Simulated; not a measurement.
**Single-point calculation of GaN**

GaN (slab, 8 atoms in the cell), set up with DFT, PBE, all-electron LAPW, scalar-relativistic.

It belongs to a series of runs on one base structure; here: no images along the normal, LAPW.

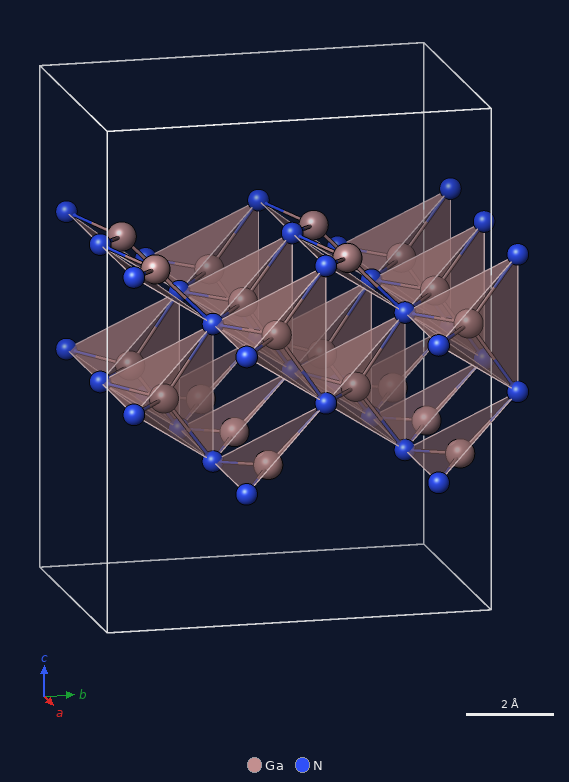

*The structure as given in the input (polyhedral view of the 2 × 2 repeat of the cell, with the vacuum cut short, seen slightly off an axis; polyhedra are completed across the faces of the cell).*

Input:
```yaml
crystal:
  lattice:
    - [3.2162655405, 0.0, 0.0]
    - [0.0, 4.5484863476, 0.0]
    - [0.0, 0.0, 20.8244]
  atoms:
    - { symbol: Ga, position: [0.0, 0.8388526372, 0.3947853182] }
    - { symbol: "N", position: [0.5, 0.6389935103, 0.3826538084] }
    - { symbol: Ga, position: [0.5, 0.3829061757, 0.4578318904] }
    - { symbol: "N", position: [0.0, 0.1392475005, 0.4609881059] }
    - { symbol: Ga, position: [0.0, 0.882906004, 0.5421681881] }
    - { symbol: "N", position: [0.5, 0.6392475587, 0.5390118585] }
    - { symbol: Ga, position: [0.5, 0.3388527936, 0.6052146853] }
    - { symbol: "N", position: [0.0, 0.1389938199, 0.6173461441] }
  periodic: [true, true, false]
kpoints:
  mp_grid: { grid: [8, 6, 1] }
scf:
  occupations: { method: fermi_dirac, width: 0.02 }
hamiltonian:
  xc: pbe
  pseudopotentials: { kind: all_electron, lapw: { basis_error: 0.001 } }
output:
  forces: true
  stress: true
  eigenvalues: true
```

Machine: 3 threads of Arm Neoverse V1, 24 GiB of memory available, shared host.

Launch command:
```bash
dft run input.yaml --threads 3 --pin off --max-ram 8192MiB --backend cpu --events-out ev --progress --plain --runs-dir out
```

Log:
```
Warning: crystal.periodic: the lattice vector that does not repeat stood 0.000° off the slab's normal, 20.824 Å along it as the deck builds it. The run solves the slab on a vector along the normal, 33.575 Å long, with every atom where it was (on the deck's vector they left 15.94 Å outside them, and the widest stretch free of ions among them is 1.62 Å). A fractional position that the run reports is one of the run's cell, which starts as this one, and not of the deck's: it goes into a deck with that cell's vectors. The slab on that cell runs as it stands in a deck that lists each atom with its symbol and moment, types crystal.periodic and leaves out crystal.checkpoint, crystal.saddle_side, crystal.structure_sha256, crystal.space_group, crystal.setting, crystal.reduce_to_primitive, crystal.supercell, crystal.defects and each atom's wyckoff. Where those keys changed the vectors of the plane, lay the indices of each lattice_plane and lattice_line anew on these rows. Along the normal they count this vector already. An outside_sphere can name other atoms there (type this run's as sites). In the order of the run's atom list the slab is: crystal.lattice: [[3.2162655405, 0.0, 0.0], [0.0, 4.5484863476, 0.0], [0.0, 0.0, 33.57465415110216]]; position: [0.0, 0.8388526372000001, 0.24486231022142052]; position: [0.5, 0.6389935103000001, 0.23733784216458942]; position: [0.5, 0.3829061757000001, 0.28396642227609614]; position: [0.0, 0.13924750050000004, 0.28592403869002553]; position: [0.0, 0.8829060040000002, 0.33627530950751466]; position: [0.5, 0.6392475587000002, 0.3343176223240092]; position: [0.5, 0.3388527936, 0.3753793750440641]; position: [0.0, 0.1389938199, 0.38290381146856933];
Warning: the atoms were moved onto the symmetric positions of the space group found under crystal.symmetry.tolerance 1.0e-5 (fractional; no operation is sought that the atoms, as they stand in a round, miss by more than twice it, and no atom is moved by as much as it), and the run uses the moved positions. Before a round's move an operation carried an atom to 1.82e-6 Å from where it should land, the largest such distance. Atom 2 (counting from 0) moved farthest, by 9.08e-7 Å; the longest move in fractions of the cell, of whichever atom, is 0.01 of the tolerance, in 1 round. To run the atoms as typed, lower crystal.symmetry.tolerance until the operations that they miss are no longer found, or set crystal.symmetry.detect: false (a key that needs symmetry detection or time reversal refuses this as the deck is read). The cell that the run holds for the slab and the positions used, fractions of it, in the order of the run's atom list, to be typed as slab_cell_height_set says: crystal.lattice: [[3.2162655405, 0.0, 0.0], [0.0, 4.5484863476, 0.0], [0.0, 0.0, 33.57465415110216]]; position: [0.0, 0.8388527154000001, 0.24486230905071432]; position: [0.5, 0.6389936651000001, 0.23733785681004615]; position: [0.5, 0.3829060898500001, 0.2839663978463268]; position: [0.0, 0.13924752960000011, 0.28592404964504425]; position: [0.0, 0.8829060898500002, 0.3362752850777454]; position: [0.5, 0.6392475296000001, 0.33431763327902797]; position: [0.5, 0.3388527154, 0.3753793738733579]; position: [0.0, 0.1389936651000001, 0.38290382611402607];
crystal.periodic: the lattice vector that does not repeat stood 0.000° off the slab's normal, 20.824 Å along it as the deck builds it. The run solves the slab on a vector along the normal, 33.575 Å long, with every atom where it was (on the deck's vector they left 15.94 Å outside them, and the widest stretch free of ions among them is 1.62 Å). A fractional position that the run reports is one of the run's cell, which starts as this one, and not of the deck's: it goes into a deck with that cell's vectors. The slab on that cell runs as it stands in a deck that lists each atom with its symbol and moment, types crystal.periodic and leaves out crystal.checkpoint, crystal.saddle_side, crystal.structure_sha256, crystal.space_group, crystal.setting, crystal.reduce_to_primitive, crystal.supercell, crystal.defects and each atom's wyckoff. Where those keys changed the vectors of the plane, lay the indices of each lattice_plane and lattice_line anew on these rows. Along the normal they count this vector already. An outside_sphere can name other atoms there (type this run's as sites). In the order of the run's atom list the slab is: crystal.lattice: [[3.2162655405, 0.0, 0.0], [0.0, 4.5484863476, 0.0], [0.0, 0.0, 33.57465415110216]]; position: [0.0, 0.8388526372000001, 0.24486231022142052]; position: [0.5, 0.6389935103000001, 0.23733784216458942]; position: [0.5, 0.3829061757000001, 0.28396642227609614]; position: [0.0, 0.13924750050000004, 0.28592403869002553]; position: [0.0, 0.8829060040000002, 0.33627530950751466]; position: [0.5, 0.6392475587000002, 0.3343176223240092]; position: [0.5, 0.3388527936, 0.3753793750440641]; position: [0.0, 0.1389938199, 0.38290381146856933];
LAPW: plane waves up to 11.042 Å⁻¹, error target 1.0e-3 eV per atom; small_component_spin mean_spin; N in spheres of 0.814 Å, 7 of its electrons in bands, Dirac shells []; Ga in spheres of 1.051 Å, 21 of its electrons in bands, Dirac shells [] (how accurate: hamiltonian.pseudopotentials.lapw.basis_error, Limitations)
Engine: dft, aarch64-unknown-linux-gnu
Pseudopotentials: kind: all_electron
Pseudopotential: Ga, LAPW, valence charge 21, lapw/all_electron/scalar/gaussian/Ga, Koelling and Harmon's equation, gaussian nucleus
Pseudopotential: N, LAPW, valence charge 7, lapw/all_electron/scalar/gaussian/N, Koelling and Harmon's equation, gaussian nucleus
Functional definition: PBE
  parameter kappa = 0.804
  parameter beta = 0.06672455060314922
  exchange = pbe_x(kappa = kappa, mu = beta*pi^2/3)
  correlation = pbe_c(beta = beta)
Error: memory limit exceeded: the `scf loop` phase needs 8.31 GiB against the run's memory maximum of 8.00 GiB; largest carriers: full-potential basis 7.02 GiB, unmodelled-tail allowance 0.33 GiB, full-potential band sums 0.32 GiB, wavefunctions 0.24 GiB, density mixer 0.14 GiB; a smaller basis.ecutwfc or, where none is typed, a larger hamiltonian.pseudopotentials.lapw.basis_error lowers the `full-potential` rows, and so do fewer k-points and bands; a spill directory would not be enough: with 20 of 20 wavefunction blocks spilled the largest phase would still need 8.09 GiB
with nothing else changed it takes a maximum of at least 8.32 GiB, with nothing to spare, and 9.15 GiB leaves up to a tenth: --max-ram 9.15GiB where that set the maximum, else more of the term that did, and with no share typed, where 9.15 GiB is over 0.88 of the host's memory or its container's limit, a share of 0.88 or more that holds the maximum too (--max-ram-frac F), where one does; The budget is ten elevenths of this run's memory maximum, which was set by `override`, `--max-ram`. Only more of that lifts it, as far as the next of its terms, where there is one: `probe`, the memory found free on the host or within its container's limit (plus what this process already holds); `hard-limit-fraction`, `--max-ram-frac`'s share of the host's memory or its container's limit, at most the whole. Or run on fewer --threads (every phase holds memory for each worker), or reduce the deck (k-points, bands, cutoff, basis.xc_grid; a resume cannot: its deck is fixed); --dry-run prints the memory plan (there is none under scf.eigensolver.kind: dense, nor of a phonons: deck that is refused for the q-mesh of its integrals; under relax.cell it leaves out what runs after the relaxation; the manual's page Python interface lists what else it leaves out, under The engine at run.memory_plan())
```

Outcome:

| quantity | value |
| --- | --- |
| outcome | refused by the program |

What went wrong:

The program refused the input: “memory limit exceeded: the `scf loop` phase needs 8.31 GiB against the run's memory maximum of 8.00 GiB; largest carriers: full-potential basis 7.02 GiB, unmodelled-tail allowance 0.33 GiB, full-potential band sums 0.32 GiB, wavefunctions 0.24 GiB, density mixer 0.14 GiB …”

The run behind this (8 atoms in its input) lasted 0.4 s of wall time on 3 threads of Arm Neoverse V1. The machine was shared, so the time is rough. The program was a development build.
